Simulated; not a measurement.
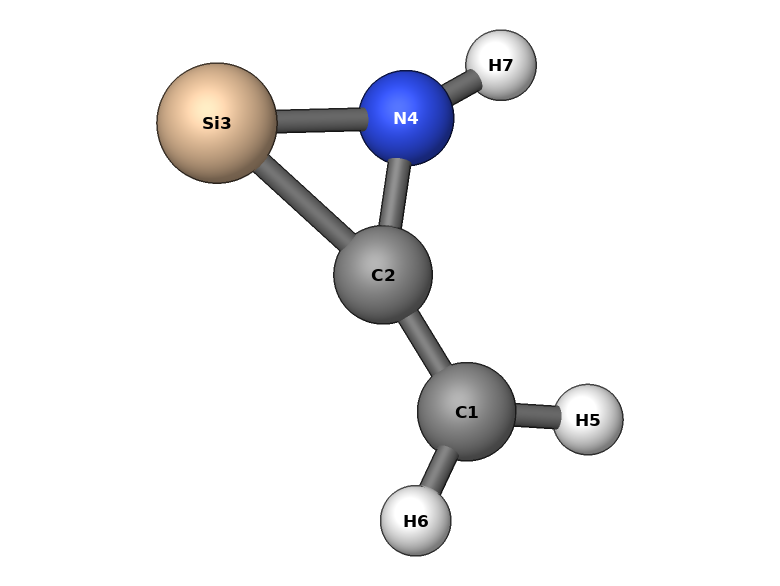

The questions are on Mulliken charges. Computed geometry: PBE-D4/def2-SVP optimisation. No frequency run is at hand to confirm it as a minimum. Level of theory: RKS PBE-D4/def2-SVP.

Give the Mulliken charges atom by atom.

```json
{"atom": "C1", "value (e)": "−0.17"}
{"atom": "C2", "value (e)": "−0.01"}
{"atom": "Si3", "value (e)": "0.26"}
{"atom": "N4", "value (e)": "−0.24"}
{"atom": "H5", "value (e)": "0.01"}
{"atom": "H6", "value (e)": "0.03"}
{"atom": "H7", "value (e)": "0.12"}
```

Mulliken values depend strongly on the basis set and can even reverse the polarity of a bond.

The run behind this (7 atoms in its input) took 12 s of wall time on 2 threads of Arm Neoverse V1. The host was shared, and the program was a development build.
